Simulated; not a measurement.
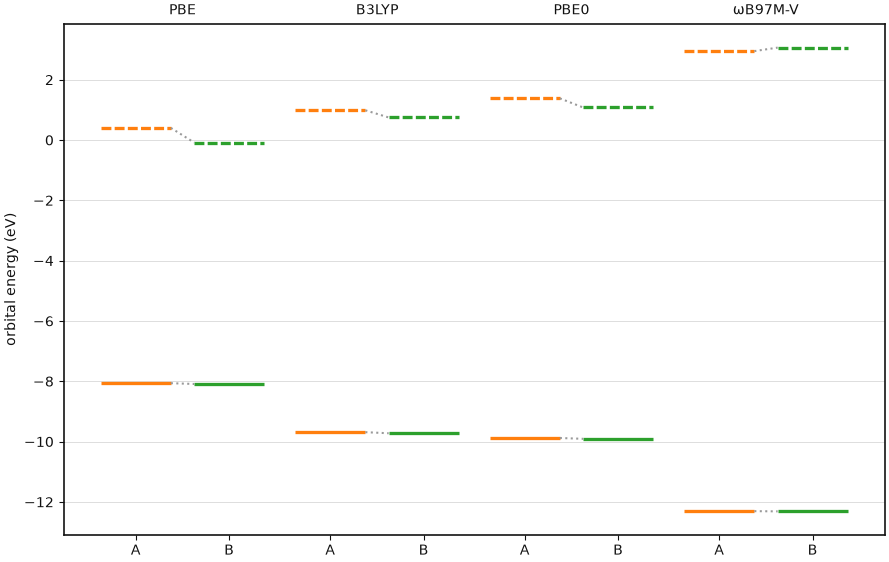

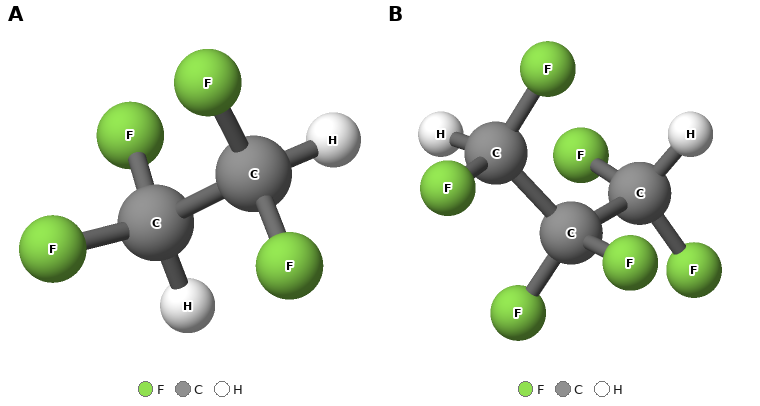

One change: A, C₂H₂F₄ (SMILES FC(F)C(F)F), becomes B, C₃H₂F₆ (SMILES FC(F)C(F)(F)C(F)F). H on C is replaced by CHF₂ (bound through C). HOMO (solid) and LUMO (dashed) computed in def2-TZVPP at PBE0-D4/def2-TZVP geometries, both minima by their frequencies, gas phase. Empty levels above zero depend strongly on the basis.

**What does the change do to HOMO and LUMO?**

PBE: the HOMO falls by 0.03 eV, the LUMO falls by 0.49 eV, and the separation goes from 8.47 to 8.01 eV. B3LYP: the HOMO falls by 0.04 eV, the LUMO falls by 0.24 eV, and the separation goes from 10.67 to 10.47 eV. PBE0: the HOMO falls by 0.03 eV, the LUMO falls by 0.30 eV, and the separation goes from 11.26 to 10.99 eV. ωB97M-V: the HOMO hardly moves, the LUMO rises by 0.12 eV, and the separation goes from 15.26 to 15.38 eV.

**Do the functionals agree on the effect?**

Not on every direction; the HOMO shift lies between −0.04 and −0.01 eV and the LUMO shift between −0.49 and 0.12 eV, while the separations themselves differ by up to 7.4 eV between functionals.

Note: one conformer of each flexible molecule.
